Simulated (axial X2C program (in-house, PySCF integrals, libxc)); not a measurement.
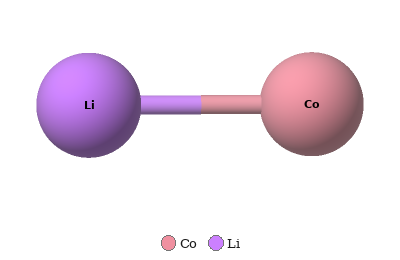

Figure 1. The molecule at the reference distance of 2.355 Å.

# Relativistic diatomic calculation for CoLi

CoLi, single determinant with M_S = 1 and |Λ| = 3 (not the lowest found). Computed at this level: PBE0, spin-free X2C-1e, Co dyall-cv3z, Li dyall-cv3z (cores contracted) (axial X2C program (in-house, PySCF integrals, libxc)).

## The input
```
{"zs": [27, 3], "q": 0, "bas": ["dyall-cv3z", "dyall-cv3z"], "levels": ["PBE0", "HF", "PW91"], "cc": true, "r0": 2.44, "thr": -2.0, "nmax": 90, "npts": 10, "nst": 2, "ntry": 6}
```

The line is the task of a batch: nuclear charges, charge, bases, the levels to run, a first guess of the distance and further settings. This report covers PBE0 without spin-orbit coupling. The log is that of the reference distance 2.355 Å, started from orbitals converged before.

Launched within a batch (the task file carries these settings):
```bash
python <driver script> task.json out
```

## The program's output
```
spin-free X2C-1e  PBE0
basis functions 149  fitting functions 784  grid points 5083
iter        total energy     max residual
   1      -1400.547086019     3.04e-05
   2      -1400.547086039     1.96e-05
   3      -1400.547086045     3.38e-05
   4      -1400.547086048     2.38e-05
   5      -1400.547086053     6.22e-06
converged
one-electron -1978.27623473  Coulomb 621.16530175  exact exchange -15.08563124  xc functional -46.55152144  nuclear repulsion 18.20099961
```

## The points of the curve

| R (Å) | E (hartree) | dipole (D; origin at the first atom, positive when the second is positive) | highest filled (eV) | lowest empty (eV) |
| --- | --- | --- | --- | --- |
| 2.049 | −1400.539405 | 3.53 | −4.26 | −1.25 |
| 2.143 | −1400.543730 | 3.68 | −4.10 | −1.29 |
| 2.214 | −1400.545688 | 3.80 | −4.01 | −1.33 |
| 2.284 | −1400.546752 | 3.92 | −3.93 | −1.37 |
| 2.355 | −1400.547086 | 4.04 | −3.86 | −1.41 |
| 2.437 | −1400.546719 | 4.17 | −3.79 | −1.45 |
| 2.520 | −1400.545705 | 4.30 | −3.73 | −1.50 |
| 2.626 | −1400.543680 | 4.45 | −3.68 | −1.57 |
| 2.755 | −1400.540418 | 4.62 | −3.64 | −1.66 |

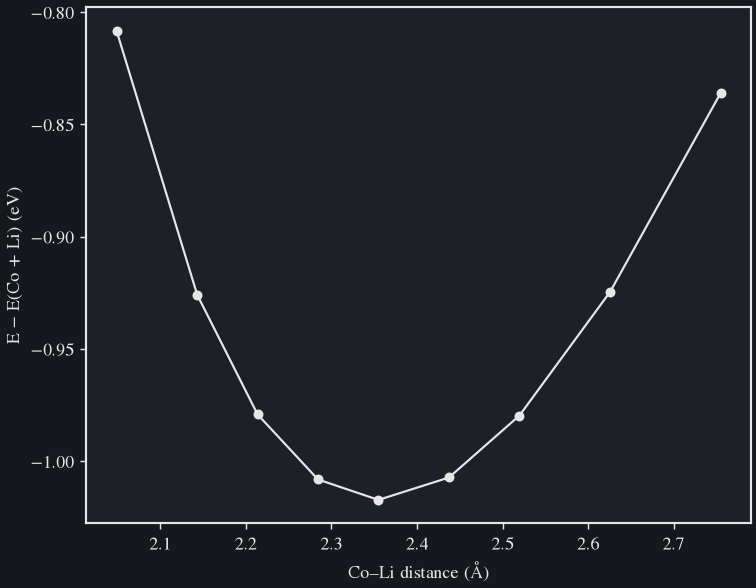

Figure 2. Energy at 9 bond lengths, for one set of occupations held fixed; the line joins the points. A polynomial of degree 6 through 9 points gives rₑ = 2.356 Å, ωₑ = 376.5 cm⁻¹, ωₑxₑ = 2.3 cm⁻¹ and Bₑ = 0.4843 cm⁻¹. The minimum lies 1.02 eV below Co + Li, each computed as one determinant at the same level.

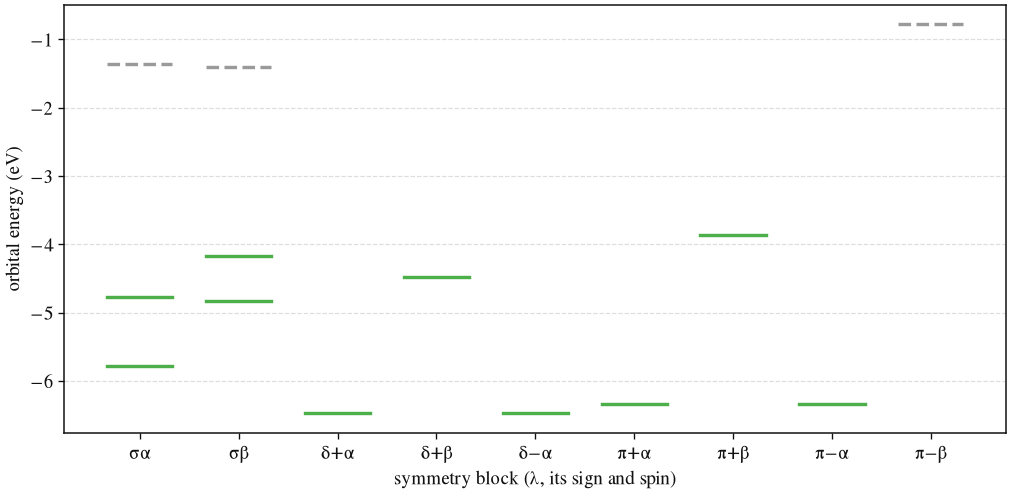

Figure 3. Orbital energies near the frontier at 2.35 Å, filled (solid) and empty (dashed); a label such as π−α means λ = −1 and α spin. The highest filled orbital (π+β; 94 % Co d, 5 % Li p) lies at −3.86 eV, the lowest empty one (σβ; 46 % Li p, 29 % Li s) at −1.41 eV.

## Results in brief

| quantity | value |
| --- | --- |
| outcome | converged |
| bond length rₑ | 2.356 Å |
| ωₑ | 376.5 cm⁻¹ |
| energy at the minimum | −1400.54709 hartree |
| depth below the fragments | 1.02 eV |
| largest ⟨S²⟩ along the curve | 2.06 |
| hardware | 1 thread of Arm Neoverse V1, 24 GiB of memory available, shared host |
| wall time | 3.3 s |
| peak memory | 0.6 GiB |

## Remarks

To bear in mind: 9 of the 10 points asked for were kept.
